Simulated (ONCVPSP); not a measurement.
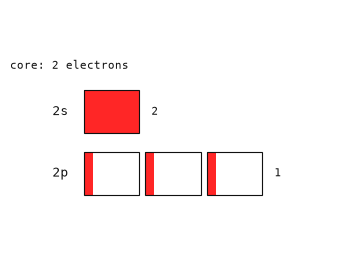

*The valence shells of the reference configuration: a box for each of the 2l + 1 orbitals, shaded by the share of the shell that is filled, with the electron count at the right.*

**Pseudopotential generation, with input and output: N**

- system: nitrogen (N, Z = 7), core [He], reference valence 2s2 2p1 (an ion of charge +2), valence charge 5.
- method: ONCV potential, Wu-Cohen, scalar-relativistic, made with ONCVPSP 4.0.1

**Input**
```
# ATOM AND REFERENCE CONFIGURATION
# atsym  z   nc   nv     iexc    psfile
  N 7.00    1    2  -118130      upf
#
#   n    l    f
    1    0    2.00
    2    0    2.00
    2    1    1.00
#
# PSEUDOPOTENTIAL AND OPTIMIZATION
# lmax
    2
#
#   l,   rc,      ep,       ncon, nbas, qcut
    0    0.70    0.00    5   10    9.20
    1    1.50    0.00    5    8   10.60
    2    1.45    0.09    4    7    6.10
#
# LOCAL POTENTIAL
# lloc, lpopt,  rc(5),   dvloc0
    4    5    0.70    3.00
#
# VANDERBILT-KLEINMAN-BYLANDER PROJECTORs
# l, nproj, debl
    0    2    1.70
    1    1    3.30
    2    2    2.20
#
# MODEL CORE CHARGE
# icmod, fcfact, rcfact
    1    0.50    0.00
#
# LOG DERIVATIVE ANALYSIS
# epsh1, epsh2, depsh
   -3.00    5.00    0.02
#
# OUTPUT GRID
# rlmax, drl
    6.00    0.01
#
# TEST CONFIGURATIONS
# ncnf
    4
# nvcnf
#   n    l    f
    2
    2    0    2.00
    2    1    3.00
#
    2
    2    0    2.00
    2    1    2.00
#
    2
    2    0    2.00
    2    1    0.00
#
    2
    2    0    1.00
    2    1    3.00
#
```

Command:
```bash
oncvpsp.x < N.dat > N.out
```

**The program's output (extracts)**
```
ONCVPSP  (Optimized Norm-Conservinng Vanderbilt PSeudopotential)
scalar-relativistic version 4.0.1

#   n    l    f        energy (Ha)
    1    0    2.00    -1.5550743E+01
    2    0    2.00    -1.8025833E+00
    2    1    1.00    -1.3767442E+00

Reference configufation results
  iterations    21
  all-electron total energy (Ha)   -5.27847398D+01

Begin loop to  construct optimized pseudo wave functions
and semi-local pseudopoentials for all angular momenta

WARNING wellstate: negative energy specified for n= 3 l=  0
WARNING scattering state with energy  0.25000000
WARNING will be used for the first projector

   Wellstate for l =  0  n =  4
     eigenvalue =   0.2500
     asymptotic potential =   0.7500
     half-point radius =  4.6571

Calculating optimized projector #   1

 for l=   0

    Fraction of norm inside rc  0.144783
    Optimizing pswf for qcut=   9.21 a_B^-1,  ecut=  42.41 Ha
    Residual kinetic energy error=  5.43D-03 Ha

    Energy error per electron        Cutoff
         Ha          eV             Ha
         0.01000     0.27211       21.86
         0.00100     0.02721      463.63
         0.00010     0.00272      603.00
         0.00001     0.00027      664.56

Calculating optimized projector #   2

 for l=   0

    Fraction of norm inside rc  0.018856
    Optimizing pswf for qcut=   9.21 a_B^-1,  ecut=  42.41 Ha
    Residual kinetic energy error=  1.02D-03 Ha

    Energy error per electron        Cutoff
         Ha          eV             Ha
         0.01000     0.27211       17.06
         0.00100     0.02721       43.51
         0.00010     0.00272      647.37
         0.00001     0.00027      781.38

Calculating optimized projector #   1

 for l=   1

    Fraction of norm inside rc  0.780859
    Optimizing pswf for qcut=  10.60 a_B^-1,  ecut=  56.13 Ha
    Residual kinetic energy error=  1.47D-07 Ha

    Energy error per electron        Cutoff
         Ha          eV             Ha
         0.01000     0.27211       25.81
         0.00100     0.02721       34.58
         0.00010     0.00272       41.87
         0.00001     0.00027       47.65

   Wellstate for l =  2  n =  4
     eigenvalue =   0.0900
     asymptotic potential =   0.5900
     half-point radius =  6.8800

   Wellstate for l =  2  n =  5
     eigenvalue =   2.2900
     asymptotic potential =   2.7900
     half-point radius =  3.3787

Calculating optimized projector #   1

 for l=   2

    Fraction of norm inside rc  0.050204
    Optimizing pswf for qcut=   6.11 a_B^-1,  ecut=  18.67 Ha
    Residual kinetic energy error=  1.02D-04 Ha

    Energy error per electron        Cutoff
         Ha          eV             Ha
         0.01000     0.27211        6.24
         0.00100     0.02721       11.93
         0.00010     0.00272       18.79
         0.00001     0.00027       63.49

Calculating optimized projector #   2

 for l=   2

    Fraction of norm inside rc  0.101794
    Optimizing pswf for qcut=   6.11 a_B^-1,  ecut=  18.67 Ha
    Residual kinetic energy error=  1.34D-03 Ha

    Energy error per electron        Cutoff
         Ha          eV             Ha
         0.01000     0.27211       13.01
         0.00100     0.02721       19.36
         0.00010     0.00272       27.75
         0.00001     0.00027       65.64

Construct Vanderbilt / Kleinmman-Bylander projectors

B matrix Hermiticity error, ll=   0
   1   2   -5.8561E-05

  Orthonormal projector coefficients -1.0280E+02  7.7745E+00

B matrix Hermiticity error, ll=   2
   1   2    2.8308E-05

  Orthonormal projector coefficients -4.8534E+00 -1.1849E+00

Model core correction analysis
  based on d2Exc/dn_idn_j

d2excae - all-electron derivatives

   -6.729394D-02   -6.205293D-02
   -6.247039D-02   -6.625288D-02

d2excps - pseudofunction derivatives with no core correction

   -6.778622D-02   -6.771395D-02
   -6.812285D-02   -7.344854D-02

rms 2nd derivative error    5.385565E-03

Polynomial model core charge

d2excps - pseudofunction derivatives with core correction

   -6.632372D-02   -6.481398D-02
   -6.522625D-02   -6.817068D-02

rms 2nd derivative error    2.226962E-03

Pseudoatom total energy   -8.111449

Diagnostic tests using Vanderbilt-Kleinman-Bylander pseudopotentials
  1 or more projectors used as specified by nproj input data

   l    rcore       rmatch      e in        delta e   norm test  slope test

   0   0.7004018   0.7216675  -1.8025833   0.0000066   1.0000595   1.0000426
   0   0.7004018   0.7216675   0.2500000   0.0000975   1.0002308   1.0002308

   1   1.5062212   1.5519534  -1.3767442  -0.0000045   0.9999962   1.0000114

   2   1.4531180   1.4972378   0.0900000   0.0000172   1.0000547   1.0000547
   2   1.4531180   1.4972378   2.2900000   0.0000120   1.0001686   1.0001686

 Testing for bound ghosts
   n   l    E NL Schr. Eq   E Basis Diag.   E Cutoff

       0                      -12.195240    906.18  WARNING - GHOST(-)
   1   0       -1.802577       -1.597392    906.18

   2   1       -1.376749       -1.376306     98.00

   3   2       -0.295363       -0.138533    121.11

 Testing for highly-localized positive-energy ghosts
       l    <radius>/rc     E Basis Diag.   E Cutoff

Test configuration 0

   n   l     f        eae           eps        diff
   1   0  2.0000  -15.55074334
   2   0  2.0000   -1.80258334   -1.80257676    6.58D-06
   2   1  1.0000   -1.37674420   -1.37674866   -4.46D-06

    Total energies and differences
      AE_ref= -5.27847398D+01  AE_tst= -5.27847398D+01  dif=  0.00D+00
      PS_ref= -8.11144879D+00  PS_tst= -8.11144879D+00  dif=  0.00D+00
      PSP excitation error=  0.00D+00

Test configuration 1

   n   l     f        eae           eps        diff
   1   0  2.0000  -14.11083908
   2   0  2.0000   -0.67885888   -0.67806498    7.94D-04
   2   1  3.0000   -0.25925937   -0.25967497   -4.16D-04

    Total energies and differences
      AE_ref= -5.27847398D+01  AE_tst= -5.43421330D+01  dif= -1.56D+00
      PS_ref= -8.11144879D+00  PS_tst= -9.67057775D+00  dif= -1.56D+00
      PSP excitation error=  1.74D-03

Test configuration 2

   n   l     f        eae           eps        diff
   1   0  2.0000  -14.73491730
   2   0  2.0000   -1.18916843   -1.18927107   -1.03D-04
   2   1  2.0000   -0.75920976   -0.76035831   -1.15D-03

    Total energies and differences
      AE_ref= -5.27847398D+01  AE_tst= -5.38437788D+01  dif= -1.06D+00
      PS_ref= -8.11144879D+00  PS_tst= -9.17137130D+00  dif= -1.06D+00
      PSP excitation error=  8.84D-04

Test configuration 3

   n   l     f        eae           eps        diff
   1   0  2.0000  -16.54118341
   2   0  2.0000   -2.49791367   -2.49405015    3.86D-03

    Total energies and differences
      AE_ref= -5.27847398D+01  AE_tst= -5.10577683D+01  dif=  1.73D+00
      PS_ref= -8.11144879D+00  PS_tst= -6.38715995D+00  dif=  1.72D+00
      PSP excitation error=  2.68D-03

Test configuration 4

   n   l     f        eae           eps        diff
   1   0  2.0000  -14.73984475
   2   0  1.0000   -1.19329791   -1.19318554    1.12D-04
   2   1  3.0000   -0.76294615   -0.76448530   -1.54D-03

    Total energies and differences
      AE_ref= -5.27847398D+01  AE_tst= -5.34136357D+01  dif= -6.29D-01
      PS_ref= -8.11144879D+00  PS_tst= -8.74256334D+00  dif= -6.31D-01
      PSP excitation error=  2.22D-03
```

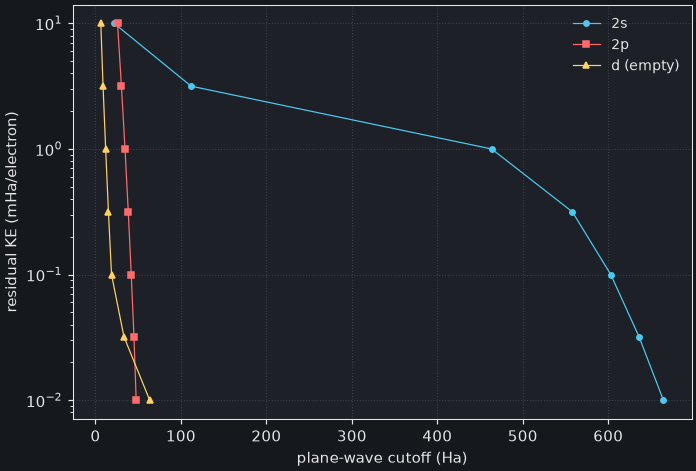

*Residual kinetic energy of the pseudo-waves (the first of each channel, and further valence shells) beyond the plane-wave cutoff, as the generator prints it.*

- Cutoffs for the occupied states: 464 Ha for 1 mHa and 603 Ha for 0.1 mHa per electron. The first is set by 2s.
- Cutoffs for 1 mHa per electron: 2s: 464 Ha; 2p: 35 Ha; d (empty): 12 Ha.
- Hardest wave at 1 mHa per electron: 2s, with rc = 0.70 bohr and qcut = 9.2 1/bohr. The optimisation minimises, but can't always remove, the kinetic energy above qcut²/2 = 42.3 Ha, and a larger rc would as a rule soften the wave at some cost in transferability. The potential isn't sound: its ghost test gives GHOST(-) flagged for s at -331.8 eV; no localised positive-energy state flagged.

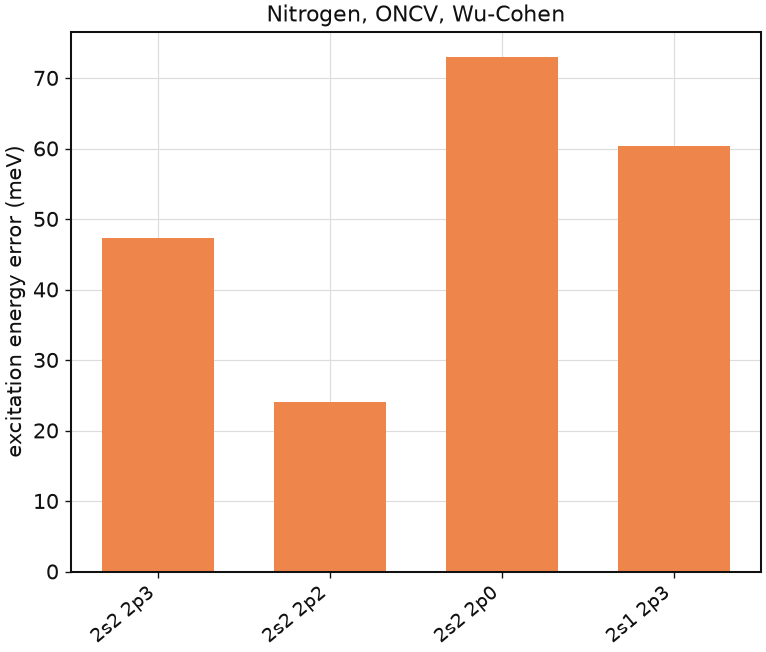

*Errors, all-electron minus pseudo, of the energies of valence configurations relative to the unpolarised reference 2s2 2p1.*

- Worst configuration: 2s2 2p0 (charge +3): the error is +73 meV on an all-electron energy of +46.99 eV relative to the reference, or 0.16 %.
- Configurations within 10 meV and within 50 meV: 0 and 2 of 4.
- Errors in meV: 2s2 2p3: +47; 2s2 2p2: +24; 2s2 2p0: +73; 2s1 2p3: +60.

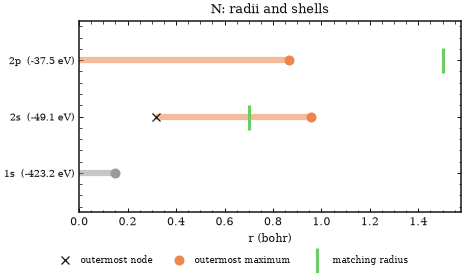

*Outer shells of the all-electron reference atom: each bar runs from the outermost node (or the nucleus) to the outermost maximum of u(r); the tick is the radius chosen for the pseudo-wave. Shells without a tick have no pseudo-wave of their own. Levels, nodes and maxima are from ld1.x, scalar-relativistic.*

- Radii against the shells: 2s: 0.70 bohr, between node and maximum; 2p: 1.50 bohr, outside the maximum.

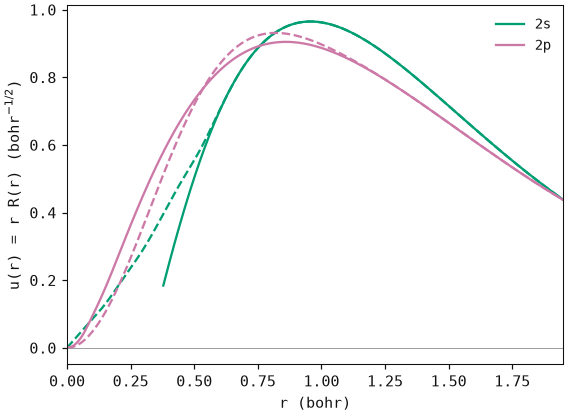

*Partial waves u(r) = r R(r), all-electron (solid) and pseudo (dashed). The innermost oscillations of some all-electron curves aren't drawn. Reference configuration 2s2 2p1.*

- Matching radii: 2s at 0.70 bohr; 2p at 1.50 bohr. The curves merge smoothly, so the plot gives these only roughly.
- Nodes of the pseudo-waves: 2s has no node; 2p has no node.
- Cutoffs needed: 464 Ha (loose) and 603 Ha (tight), as the cutoffs at which the residual kinetic energy of the hardest occupied pseudo-wave falls to 1 and 0.1 mHa per electron.

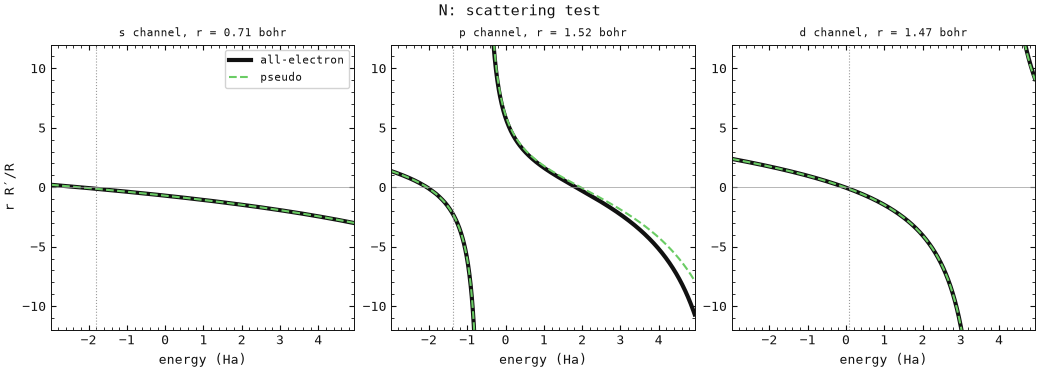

*Logarithmic derivatives r R′/R at the test radius against energy, all-electron atom (solid) and pseudo-atom (dashed). Here R(r) is the radial function. The dotted line marks the reference energy of the channel. Not drawn: f: not judged.*

- Poles, where the radial function vanishes at the test radius: s: all-electron at no energy in the range, pseudo at no energy in the range; p: all-electron at -0.6 Ha, pseudo at -0.6 Ha; d: all-electron at 3.8 Ha, pseudo at 3.8 Ha.
- Zeros of the logarithmic derivative: s: all-electron -2.2 Ha, pseudo -2.2 Ha; p: all-electron -2.1 and 1.8 Ha, pseudo -2.1 and 2.0 Ha; d: all-electron -0.0 Ha, pseudo -0.0 Ha.
- Ghost states: the plot shows none: pseudo and all-electron curves have the same branches in all channels drawn. The separate test gives: GHOST(-) flagged for s at -331.8 eV; no localised positive-energy state flagged. The bound ghosts lie below the range of the plot.

**Key numbers**

- outcome: generated, with a ghost state
- cutoffs needed: 464 Ha and 603 Ha (the cutoffs at which the residual kinetic energy of the hardest occupied pseudo-wave falls to 1 and 0.1 mHa per electron)
- ghost test: GHOST(-) flagged for s at -331.8 eV; no localised positive-energy state flagged
- largest excitation error: +73 meV (all-electron minus pseudo) for 2s2 2p0, out of 4 test configurations
- rms error of d²Exc/dni dnj: 5.39 mHa without and 2.23 mHa with the model core
- range over which the phases arctan(r R′/R) at the test radius agree within 0.05 rad (a looser test near the poles than one of phase shifts): s: over the whole range computed; p: up to about 1.1 Ha; d: over the whole range computed; f: not judged, local potential alone
- hardware: 1 CPU thread, shared host
- wall time: 3.8 s

**Notes**

The potential has a bound ghost state, so it can't be used as it stands. Warnings of the program, in the generation or the tests: wellstate: negative energy specified for n= 3 l= 0.
